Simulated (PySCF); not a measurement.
**BrClH4Si2: core binding energies at several levels of theory**

How much do the core binding energies of BrClH4Si2 (`[SiH3][Si@@H](Cl)Br`) depend on the level of theory, and what does each level cost?

Computed with PySCF 2.14.0, with density-fitted response routines of our own, on a single molecule in the gas phase. Atoms are numbered from 0 throughout.

## (1) Starting geometry

8 atoms, charge 0, multiplicity 1; geometry from: GFN2-xTB. The atoms were then displaced at random by about 0.01 Å, so the start is not that level's minimum.

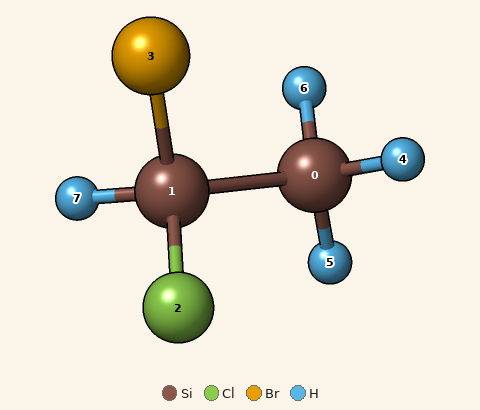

As it starts; silicon brown, chlorine green, bromine amber, hydrogen blue, atoms numbered; sticks join atoms by distance.

## (2) Geometry optimisation at PBE0-D3(BJ)/def2-SVP

The job: settings as JSON, then the geometry in Å.

```
{"job": {"xc": "PBE0", "basis": "def2-SVP", "d3": "d3bj", "grid": 1, "shake": 0.01, "kind": "geom"}, "charge": 0, "multiplicity": 1}
Si    -0.002310     1.052940    -0.645450
Si    -0.041370    -0.997080     0.392610
Cl     1.759140    -1.908350     0.344520
Br    -0.570150    -0.734220     2.537600
H      0.930390     1.985920    -0.034110
H      0.327940     0.914760    -2.061250
H     -1.352200     1.657560    -0.564400
H     -0.996300    -1.990670    -0.021990
```

Run with:

```sh
$ OMP_NUM_THREADS=1 python probes_run.py task.json out
```

The driver reads the jobs from task.json and runs them one after another.

What it wrote:

```text
step   0  E = -3614.50244595  max force = 0.020822
step   1  E = -3614.50763141  max force = 0.007256
step   2  E = -3614.50790289  max force = 0.002780
step   3  E = -3614.50795015  max force = 0.000396
step   4  E = -3614.50795618  max force = 0.000464
step   5  E = -3614.50795767  max force = 0.001331
step   6  E = -3614.50795668  max force = 0.001235
step   7  E = -3614.50796194  max force = 0.000349
optimisation converged
```

It took 58 s on 1 thread of Arm Neoverse N1, shared host; peak memory 0.45 GiB.

Step by step:

```csv
step,energy from step 0 (eV),largest force component (eV/Å)
0,0.0000,1.0707
1,-0.1411,0.3731
2,-0.1485,0.1430
3,-0.1498,0.0204
4,-0.1499,0.0239
5,-0.1500,0.0684
6,-0.1500,0.0635
7,-0.1501,0.0179
```

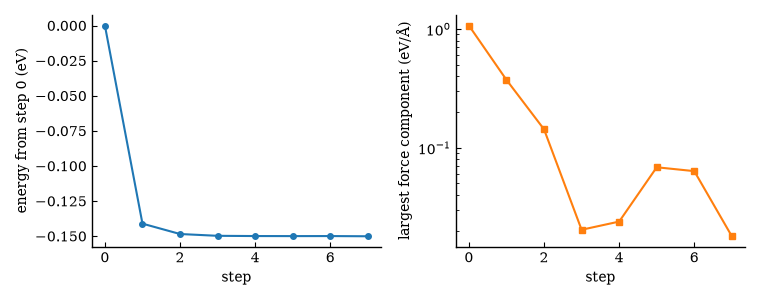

Energy and force, step by step.

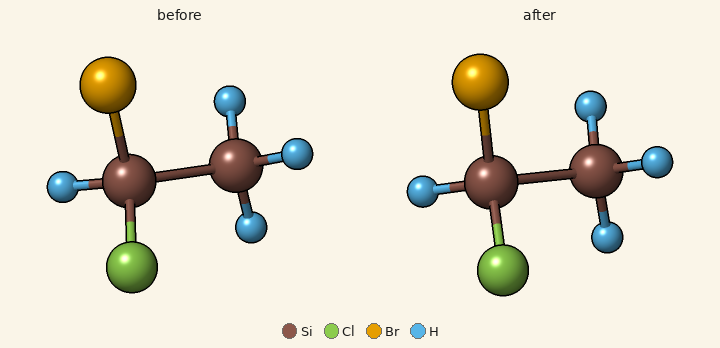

The geometry before (left) and after (right).

Distances of close pairs at the start and the end, largest changes first:

```csv
bond,before (Å),after (Å),change (Å)
Si1–Cl2,2.019,2.069,+0.050
Si1–H7,1.439,1.488,+0.049
Si0–Si1,2.298,2.337,+0.039
Si0–H4,1.454,1.492,+0.038
Si0–H5,1.460,1.494,+0.033
Si0–H6,1.481,1.493,+0.012
Si1–Br3,2.225,2.227,+0.002
```

The next job starts from the end point, and lists it.

```csv
at the end point,value
point group (found at 0.08 Å tolerance),C1
"rotational constants (GHz, main isotopes)","2.141, 1.306, 0.869"
dipole moment (D),1.57
```

## (3) Core-electron binding energies: SCAN, X2C

The job: settings as JSON, then the geometry in Å.

```
{"job": {"kind": "xps"}, "charge": 0, "multiplicity": 1}
Si    -0.626744     0.623872    -0.525415
Si    -0.613507    -1.385242     0.667758
Cl     1.299075    -2.169464     0.583161
Br    -1.143448    -0.908112     2.777736
H      0.382786     1.516818     0.115551
H     -0.257781     0.374131    -1.951087
H     -1.983278     1.243085    -0.451208
H     -1.558510    -2.435899     0.201786
```

Method: delta-SCF UKS SCAN, pcX-2 on the ionised atom, pcseg-1 elsewhere, spin-free X2C.

What it wrote:

```text
ground state, core basis on atom 0 (Si), 143 functions
  cycle   1  E = -3642.76114853  |g| = 2.97e-01
  cycle   2  E = -3642.73083561  |g| = 4.19e-01
  cycle   3  E = -3642.78892581  |g| = 4.53e-02
  cycle   4  E = -3642.78960065  |g| = 1.41e-02
  cycle   5  E = -3642.78966039  |g| = 3.44e-03
  cycle   6  E = -3642.78966724  |g| = 1.08e-03
  cycle   7  E = -3642.78966827  |g| = 2.38e-04
  E(ground) = -3642.96145054 Eh
hole in Si 1s of atom 0
  cycle   1  E = -3573.84714577  |g| = 4.35e+00
  cycle   2  E = -3573.82903703  |g| = 2.16e+00
  cycle   3  E = -3574.48372161  |g| = 7.71e-01
  cycle   4  E = -3574.85046344  |g| = 3.09e-01
  cycle   5  E = -3574.90508290  |g| = 1.26e-01
  cycle   6  E = -3574.91520344  |g| = 3.22e-02
  cycle   7  E = -3574.91586707  |g| = 6.43e-03
  cycle   8  E = -3574.91589052  |g| = 2.49e-03
  cycle   9  E = -3574.91589623  |g| = 7.83e-04
  cycle  10  E = -3574.91589420  |g| = 3.43e-04
  E(ion) = -3575.09478408 Eh   <S^2> = 0.7528   hole on atom = 1.000   binding energy = 1846.746 eV
hole in Si 2p of atom 0
  cycle   1  E = -3638.50460534  |g| = 1.23e+00
  cycle   2  E = -3638.30629330  |g| = 1.12e+00
  cycle   3  E = -3638.77929910  |g| = 2.75e-01
  cycle   4  E = -3638.82749843  |g| = 1.20e-01
  cycle   5  E = -3638.83568419  |g| = 4.59e-02
  cycle   6  E = -3638.83719912  |g| = 5.86e-03
  cycle   7  E = -3638.83721787  |g| = 2.10e-03
  cycle   8  E = -3638.83722100  |g| = 4.22e-04
  E(ion) = -3639.01976931 Eh   <S^2> = 0.7529   hole on atom = 1.002   binding energy = 107.259 eV
  2p3/2 = 107.046 eV   2p1/2 = 107.669 eV
ground state, core basis on atom 1 (Si), 143 functions
  cycle   1  E = -3642.79632833  |g| = 2.88e-01
  cycle   2  E = -3642.79628627  |g| = 4.50e-02
  cycle   3  E = -3642.79595016  |g| = 4.99e-02
  cycle   4  E = -3642.79662108  |g| = 9.18e-03
  cycle   5  E = -3642.79665114  |g| = 8.73e-04
  cycle   6  E = -3642.79664942  |g| = 1.30e-04
  E(ground) = -3642.96744473 Eh
hole in Si 1s of atom 1
  cycle   1  E = -3573.79431202  |g| = 4.35e+00
  cycle   2  E = -3573.06447940  |g| = 2.52e+00
  cycle   3  E = -3573.65360317  |g| = 1.26e+00
  cycle   4  E = -3574.73778457  |g| = 4.58e-01
  cycle   5  E = -3574.86578643  |g| = 8.85e-02
  cycle   6  E = -3574.86799360  |g| = 5.72e-02
  cycle   7  E = -3574.87035463  |g| = 1.61e-02
  cycle   8  E = -3574.87055294  |g| = 3.97e-03
  cycle   9  E = -3574.87056482  |g| = 1.45e-03
  cycle  10  E = -3574.87056289  |g| = 4.97e-04
  E(ion) = -3575.04489759 Eh   <S^2> = 0.7527   hole on atom = 1.000   binding energy = 1848.267 eV
hole in Si 2p of atom 1
  cycle   1  E = -3638.46068492  |g| = 1.24e+00
  cycle   2  E = -3637.72293877  |g| = 1.55e+00
  cycle   3  E = -3638.63595128  |g| = 4.87e-01
  cycle   4  E = -3638.79061532  |g| = 1.39e-01
  cycle   5  E = -3638.80236388  |g| = 2.83e-02
  cycle   6  E = -3638.80299065  |g| = 7.57e-03
  cycle   7  E = -3638.80303047  |g| = 2.36e-03
  cycle   8  E = -3638.80303205  |g| = 7.35e-04
  cycle   9  E = -3638.80303536  |g| = 4.45e-04
  E(ion) = -3638.98144158 Eh   <S^2> = 0.7528   hole on atom = 1.003   binding energy = 108.465 eV
  2p3/2 = 108.314 eV   2p1/2 = 108.942 eV
ground state, core basis on atom 2 (Cl), 143 functions
  cycle   1  E = -3642.88394366  |g| = 4.85e-01
  cycle   2  E = -3642.88393611  |g| = 4.96e-02
  cycle   3  E = -3642.88352261  |g| = 5.36e-02
  cycle   4  E = -3642.88434774  |g| = 1.18e-02
  cycle   5  E = -3642.88438519  |g| = 2.37e-03
  cycle   6  E = -3642.88438571  |g| = 2.93e-04
  E(ground) = -3643.08143612 Eh
hole in Cl 1s of atom 2
  cycle   1  E = -3537.67334725  |g| = 5.47e+00
  cycle   2  E = -3537.99821323  |g| = 2.21e+00
  cycle   3  E = -3538.52181557  |g| = 8.37e-01
  cycle   4  E = -3538.86191172  |g| = 3.01e-01
  cycle   5  E = -3538.91026072  |g| = 1.45e-01
  cycle   6  E = -3538.92411529  |g| = 3.47e-02
  cycle   7  E = -3538.92477349  |g| = 1.03e-02
  cycle   8  E = -3538.92484482  |g| = 1.90e-03
  cycle   9  E = -3538.92484317  |g| = 4.34e-04
  E(ion) = -3539.12912720 Eh   <S^2> = 0.7521   hole on atom = 1.000   binding energy = 2828.686 eV
hole in Cl 2p of atom 2
  cycle   1  E = -3634.80959653  |g| = 1.71e+00
  cycle   2  E = -3634.68968110  |g| = 1.33e+00
  cycle   3  E = -3635.19589893  |g| = 3.34e-01
  cycle   4  E = -3635.25844860  |g| = 1.83e-01
  cycle   5  E = -3635.27978033  |g| = 5.52e-02
  cycle   6  E = -3635.28159952  |g| = 1.09e-02
  cycle   7  E = -3635.28167973  |g| = 2.69e-03
  cycle   8  E = -3635.28168353  |g| = 3.21e-04
  E(ion) = -3635.48603578 Eh   <S^2> = 0.7520   hole on atom = 1.001   binding energy = 206.681 eV
  2p3/2 = 206.093 eV   2p1/2 = 207.747 eV
```

Run time: 34 s. Hardware: 1 thread of Arm Neoverse N1, shared host; peak memory 0.5 GiB.

The holes in one table. −ε is the ground-state orbital energy:

```csv
hole,stands for,environment,ΔSCF (eV; 2p as the shell's mean),−ε (eV),⟨S²⟩
Si1s on Si0,Si0,"silicon bonded to Si, 3 H",1846.75,1793.8,0.753
Si2p on Si0,Si0,"silicon bonded to Si, 3 H",107.25,96.7,0.753
Si1s on Si1,Si1,"silicon bonded to Br, Cl, Si, H",1848.27,1795.4,0.753
Si2p on Si1,Si1,"silicon bonded to Br, Cl, Si, H",108.52,98.1,0.753
Cl1s on Cl2,Cl2,chlorine bonded to Si,2828.69,2763.9,0.752
Cl2p on Cl2,Cl2,chlorine bonded to Si,206.64,193.7,0.752
```

With the spin-orbit splitting: Si0 2p3/2 107.05, 2p1/2 107.67 eV; Si1 2p3/2 108.31, 2p1/2 108.94 eV; Cl2 2p3/2 206.09, 2p1/2 207.75 eV. The table gives each 2p level as the mean over the whole 2p shell (two parts 2p3/2, one part 2p1/2), which differs a little from the single hole in the log.

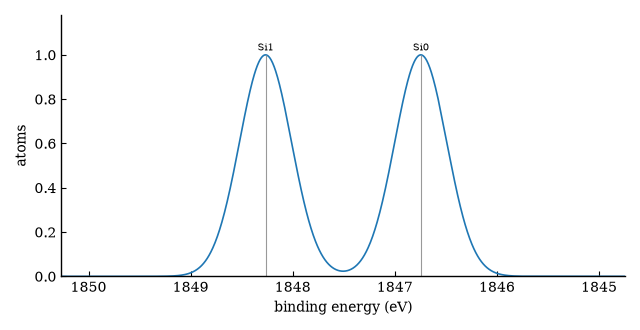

The Si1s photoelectron lines, weighted by the number of atoms. Lines are broadened to a width of 0.60 eV (Gaussian).

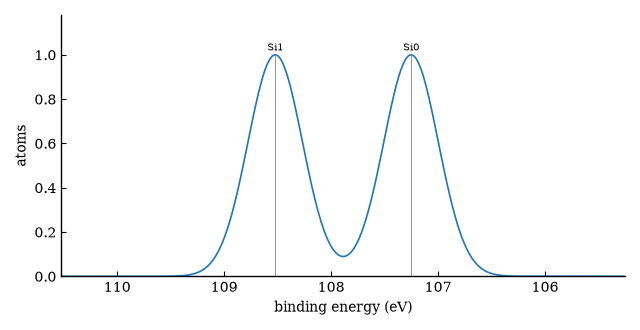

The Si2p photoelectron lines, weighted by the number of atoms. Lines are broadened to a width of 0.60 eV (Gaussian).

## (4) X-ray photoelectron lines: B3LYP, X2C

Settings changed since step 3:

```diff
@@ -1,2 +1,2 @@
-{"job": {"kind": "xps"}, "charge": 0, "multiplicity": 1}
+{"job": {"kind": "xps", "xc": "B3LYP"}, "charge": 0, "multiplicity": 1}
 Si    -0.626744     0.623872    -0.525415
```

Level: delta-SCF UKS B3LYP, pcX-2 on the ionised atom, pcseg-1 elsewhere, spin-free X2C.

What it wrote:

```text
ground state, core basis on atom 0 (Si), 143 functions
  cycle   1  E = -3642.79459421  |g| = 3.30e-01
  cycle   2  E = -3642.76539942  |g| = 4.48e-01
  cycle   3  E = -3642.83020567  |g| = 2.70e-02
  cycle   4  E = -3642.83042226  |g| = 1.02e-02
  cycle   5  E = -3642.83045413  |g| = 2.17e-03
  cycle   6  E = -3642.83045163  |g| = 5.90e-04
  cycle   7  E = -3642.83045443  |g| = 1.11e-04
  E(ground) = -3642.83461479 Eh
hole in Si 1s of atom 0
  cycle   1  E = -3573.92664531  |g| = 4.39e+00
  cycle   2  E = -3574.23404506  |g| = 2.01e+00
  cycle   3  E = -3574.81432399  |g| = 5.80e-01
  cycle   4  E = -3574.97763397  |g| = 2.36e-01
  cycle   5  E = -3575.01157643  |g| = 7.45e-02
  cycle   6  E = -3575.01505423  |g| = 1.09e-02
  cycle   7  E = -3575.01513536  |g| = 2.93e-03
  cycle   8  E = -3575.01514021  |g| = 3.26e-04
  E(ion) = -3575.01924245 Eh   <S^2> = 0.7519   hole on atom = 1.000   binding energy = 1845.350 eV
hole in Si 2p of atom 0
  cycle   1  E = -3638.55373555  |g| = 1.22e+00
  cycle   2  E = -3638.53604891  |g| = 9.97e-01
  cycle   3  E = -3638.86880458  |g| = 1.78e-01
  cycle   4  E = -3638.88624035  |g| = 8.80e-02
  cycle   5  E = -3638.89092665  |g| = 2.54e-02
  cycle   6  E = -3638.89135748  |g| = 2.74e-03
  cycle   7  E = -3638.89136365  |g| = 6.65e-04
  cycle   8  E = -3638.89136525  |g| = 2.21e-04
  E(ion) = -3638.89546953 Eh   <S^2> = 0.7530   hole on atom = 1.002   binding energy = 107.190 eV
  2p3/2 = 106.969 eV   2p1/2 = 107.588 eV
ground state, core basis on atom 1 (Si), 143 functions
  cycle   1  E = -3642.83596234  |g| = 1.65e-01
  cycle   2  E = -3642.83592984  |g| = 4.43e-02
  cycle   3  E = -3642.83590747  |g| = 3.71e-02
  cycle   4  E = -3642.83626852  |g| = 6.09e-03
  cycle   5  E = -3642.83627906  |g| = 4.03e-04
  E(ground) = -3642.83958322 Eh
hole in Si 1s of atom 1
  cycle   1  E = -3573.87165254  |g| = 4.39e+00
  cycle   2  E = -3573.51909733  |g| = 2.37e+00
  cycle   3  E = -3574.14052296  |g| = 1.09e+00
  cycle   4  E = -3574.86735628  |g| = 4.02e-01
  cycle   5  E = -3574.96674621  |g| = 5.32e-02
  cycle   6  E = -3574.96785258  |g| = 2.03e-02
  cycle   7  E = -3574.96813665  |g| = 6.00e-03
  cycle   8  E = -3574.96816191  |g| = 1.34e-03
  cycle   9  E = -3574.96816320  |g| = 2.90e-04
  E(ion) = -3574.97145041 Eh   <S^2> = 0.7520   hole on atom = 1.000   binding energy = 1846.786 eV
hole in Si 2p of atom 1
  cycle   1  E = -3638.50782877  |g| = 1.24e+00
  cycle   2  E = -3638.04740222  |g| = 1.39e+00
  cycle   3  E = -3638.74974971  |g| = 3.94e-01
  cycle   4  E = -3638.84860250  |g| = 9.82e-02
  cycle   5  E = -3638.85444091  |g| = 1.77e-02
  cycle   6  E = -3638.85465331  |g| = 2.95e-03
  cycle   7  E = -3638.85465707  |g| = 7.40e-04
  cycle   8  E = -3638.85465935  |g| = 2.89e-04
  E(ion) = -3638.85793984 Eh   <S^2> = 0.7526   hole on atom = 1.002   binding energy = 108.346 eV
  2p3/2 = 108.204 eV   2p1/2 = 108.830 eV
ground state, core basis on atom 2 (Cl), 143 functions
  cycle   1  E = -3642.95100500  |g| = 2.63e-01
  cycle   2  E = -3642.95110778  |g| = 4.31e-02
  cycle   3  E = -3642.95109859  |g| = 3.11e-02
  cycle   4  E = -3642.95133154  |g| = 7.42e-03
  cycle   5  E = -3642.95134550  |g| = 1.28e-03
  cycle   6  E = -3642.95134833  |g| = 1.44e-04
  E(ground) = -3642.95563348 Eh
hole in Cl 1s of atom 2
  cycle   1  E = -3537.83468443  |g| = 5.52e+00
  cycle   2  E = -3538.36857217  |g| = 2.12e+00
  cycle   3  E = -3538.89441891  |g| = 6.54e-01
  cycle   4  E = -3539.05751667  |g| = 2.25e-01
  cycle   5  E = -3539.08515243  |g| = 8.94e-02
  cycle   6  E = -3539.09011893  |g| = 1.02e-02
  cycle   7  E = -3539.09018052  |g| = 3.57e-03
  cycle   8  E = -3539.09018965  |g| = 2.53e-04
  E(ion) = -3539.09447198 Eh   <S^2> = 0.7512   hole on atom = 1.000   binding energy = 2826.206 eV
hole in Cl 2p of atom 2
  cycle   1  E = -3634.90073946  |g| = 1.66e+00
  cycle   2  E = -3634.95838281  |g| = 1.21e+00
  cycle   3  E = -3635.34166345  |g| = 2.02e-01
  cycle   4  E = -3635.35977701  |g| = 1.24e-01
  cycle   5  E = -3635.36981916  |g| = 2.75e-02
  cycle   6  E = -3635.37025541  |g| = 3.53e-03
  cycle   7  E = -3635.37026135  |g| = 6.28e-04
  cycle   8  E = -3635.37026073  |g| = 1.56e-04
  E(ion) = -3635.37463248 Eh   <S^2> = 0.7521   hole on atom = 1.001   binding energy = 206.290 eV
  2p3/2 = 205.641 eV   2p1/2 = 207.291 eV
```

Run time: 58 s. Hardware: 1 thread of Arm Neoverse N1, shared host; peak memory 0.61 GiB.

Binding energies by hole, beside the orbital energy of the ground state; the difference holds orbital relaxation and, for a density functional, its self-interaction error:

```csv
hole,stands for,environment,ΔSCF (eV; 2p as the shell's mean),−ε (eV),⟨S²⟩
Si1s on Si0,Si0,"silicon bonded to Si, 3 H",1845.35,1803.3,0.752
Si2p on Si0,Si0,"silicon bonded to Si, 3 H",107.18,99.3,0.753
Si1s on Si1,Si1,"silicon bonded to Br, Cl, Si, H",1846.79,1805.0,0.752
Si2p on Si1,Si1,"silicon bonded to Br, Cl, Si, H",108.41,100.7,0.753
Cl1s on Cl2,Cl2,chlorine bonded to Si,2826.21,2772.3,0.751
Cl2p on Cl2,Cl2,chlorine bonded to Si,206.19,196.4,0.752
```

With the spin-orbit splitting: Si0 2p3/2 106.97, 2p1/2 107.59 eV; Si1 2p3/2 108.20, 2p1/2 108.83 eV; Cl2 2p3/2 205.64, 2p1/2 207.29 eV. The table gives each 2p level as the mean over the whole 2p shell (two parts 2p3/2, one part 2p1/2), which differs a little from the single hole in the log.

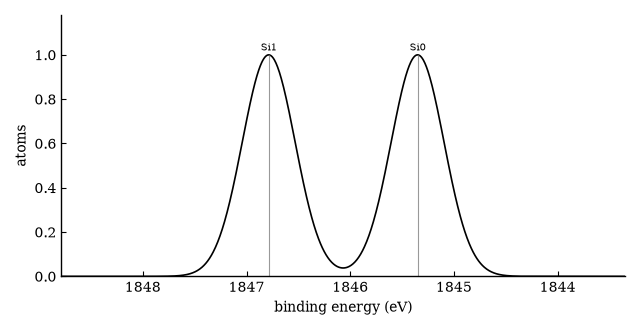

The Si1s photoelectron lines, weighted by the number of atoms. Lines are broadened to a width of 0.60 eV (Gaussian).

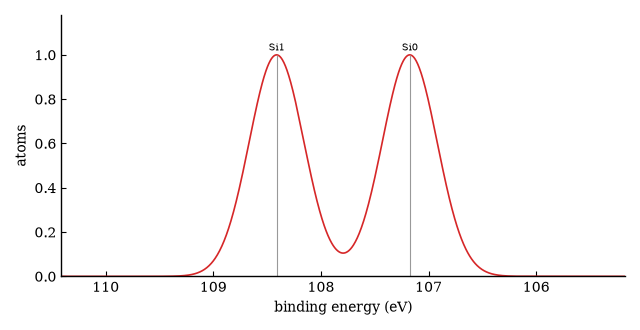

The Si2p photoelectron lines, weighted by the number of atoms. Lines are broadened to a width of 0.60 eV (Gaussian).

[end of part 1 of 4]
